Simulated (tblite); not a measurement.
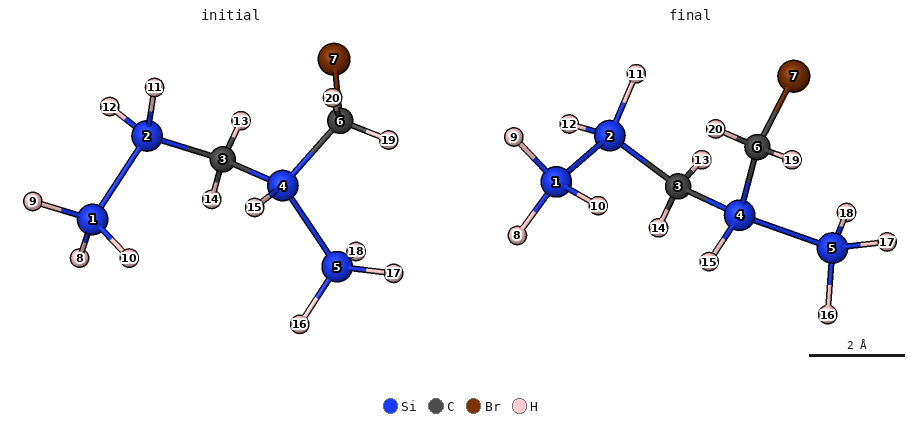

The structure of C2H13BrSi4 before (left) and after (right) a relaxation, at one scale.

The picture is a ball-and-stick view, seen face on.

Method: GFN2-xTB geometry optimisation, gas phase (tblite 0.8.0). 

What changed between the two?

Answer. After 235 geometry steps the energy has fallen by 15.3 kcal/mol. The atom that moves furthest after the best rigid fit is H19 (1.83 Å). By element the largest moves are H 1.83 Å, C 1.21 Å, Br 1.06 Å, Si 1.01 Å. Among the contacts that change: Si4–Si5 2.226 → 2.322 Å, Si1–Si2 2.229 → 2.310 Å, Si2–C3 1.846 → 1.916 Å, Si4–C6 1.866 → 1.921 Å. Bond angles that change, for instance: Si5–Si4–H15 106.2° → 115.7°, C6–Si4–H15 110.3° → 102.0°, Si2–Si1–H8 107.0° → 113.1°. Among other motions, groups turn about C3–Si4 by about 50°, Si4–C6 by about 40°.

Time and hardware: the GFN2-xTB geometry optimisation behind this (20 atoms in its input) took 4.8 s on one thread of Arm Neoverse N1, with a peak memory of 0.18 GiB. The host was shared with other jobs.
